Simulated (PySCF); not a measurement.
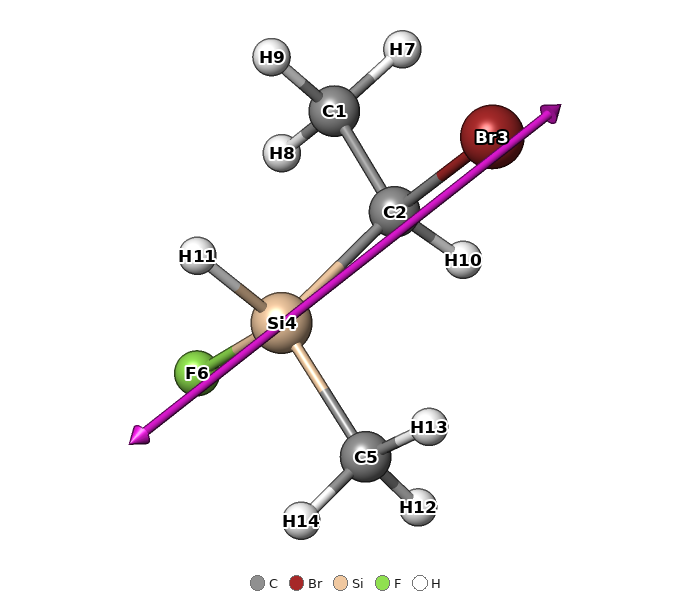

The double arrow shows the direction of the transition dipole to excited singlet state 3 (its length means nothing). The computed structure is the end point of a GFN2-xTB optimisation. No frequency run is at hand to confirm it as a minimum. Method: TDDFT CAM-B3LYP/def2-SVPD, vertical, gas phase, core orbitals frozen in the response (PySCF 2.14.0).

Question: How is the transition polarised?

Answer: Nearly parallel to the C2–Si4 bond.

Question: Where does the transition lie, and how strong is it?

Answer: 7.46 eV (166 nm), oscillator strength 0.045, of mixed character, with the largest part HOMO → LUMO+1 (weight 0.40); transition dipole 1.26 D.

The geometry is semi-empirical. Around Br, Si such bond lengths and angles can be off by a tenth of an ångström or more and by several degrees, and values that hang on the shape move with them.

Cost: the TDDFT CAM-B3LYP/def2-SVPD run behind this (14 atoms in its input) took 88 s (wall time) on one thread of Arm Neoverse N1, with a peak memory of 0.95 GiB. The host was shared, so the time is rough.
